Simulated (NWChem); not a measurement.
# C2H6Zn: optimise calculation

The run: optimise calculation of C2H6Zn, SMILES [CH3][Zn][CH3]. Method and program: B3LYP/6-31G*/LANL2DZ, RKS, core potentials LANL2DZ (NWChem 7.3.0).

The geometry comes from this level: PBE0-D4/def2-TZVP.

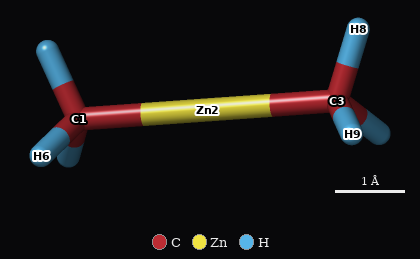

The structure as given in the input (stick view, seen at a tilt; atoms are numbered from 1 in the order of the input). Sticks mark near contacts. Bond lengths as drawn: C–H 1.09 Å and C–Zn 1.94 Å.

**The input**
```
start sp
title "C2H6Zn B3LYP"
memory stack 880 mb heap 220 mb global 1100 mb
charge 0

geometry units angstrom
C     -0.934300     1.300600    -1.087000
Zn     0.010100    -0.005000    -0.002000
C      0.954000    -1.310800     1.083200
H     -1.806900     0.853700    -1.571000
H     -0.287700     1.703200    -1.871400
H     -1.283400     2.139700    -0.479300
H      0.467300    -2.288700     1.035600
H      1.985500    -1.434900     0.742600
H      0.983900    -1.004000     2.132200
end

basis spherical bse
C library 6-31G*
Zn library LANL2DZ
H library 6-31G*
end

ecp bse
Zn library LANL2DZ
end

dft
xc b3lyp
grid fine
convergence energy 1e-07
iterations 100
mulliken
print low
end

driver
maxiter 60
end

freq
temp 2 298.15 500
end

task dft optimize
task dft frequencies
```

Command:
```bash
nwchem sp.nw > sp.out
```

**Output**
```
Northwest Computational Chemistry Package (NWChem) 7.3.0
             --------------------------------------------------------

           Job information
           ---------------

    nwchem branch   = 7.3.0
    use scalapack   = T
    input           = sp.nw
    prefix          = sp.
    data base       = ./sp.db
    status          = startup
    nproc           =        1

           Memory information
           ------------------

    heap     =     28835836 doubles =      220.0 Mbytes
    stack    =    115343361 doubles =      880.0 Mbytes
    global   =    144179200 doubles =     1100.0 Mbytes (distinct from heap & stack)
    total    =    288358397 doubles =     2200.0 Mbytes
    verify   = yes
    hardfail = no

           Directory information
           ---------------------

  0 permanent = .
  0 scratch   = .

                                NWChem Input Module
                                -------------------

                                   C2H6Zn B3LYP
                                   ------------

 Scaling coordinates for geometry "geometry" by  1.889725989
 (inverse scale =  0.529177249)

 C3H symmetry detected
  atom =                     9
  op   =                     5
  xnew     -1.8872915350473338      -0.39016762782866465        4.4160569536613279
 ------------------------------------------------------------------------
 sym_map: no match for 1000*op+atom                 5009
 ------------------------------------------------------------------------
 ------------------------------------------------------------------------
  current input line :
    16: end
 ------------------------------------------------------------------------
 ------------------------------------------------------------------------
 There is an error in the input file
 ------------------------------------------------------------------------

0:sym_map: no match for 1000*op+atom:Received an Error in Communication
  Errorcode: 5009
```

**What the run reported**

| quantity | value |
| --- | --- |
| outcome | refused by the program |
| hardware | 1 thread of Intel Xeon (Granite Rapids), 32 GiB of memory available, shared host |

**Diagnosis**

The program refused the input: “sym_map: no match for 1000*op+atom”

The NWChem run behind this (9 atoms in its input) lasted 0.66 s of wall time on one thread of Intel Xeon 6975P-C (Granite Rapids). The machine was shared with other jobs, which can slow a run.
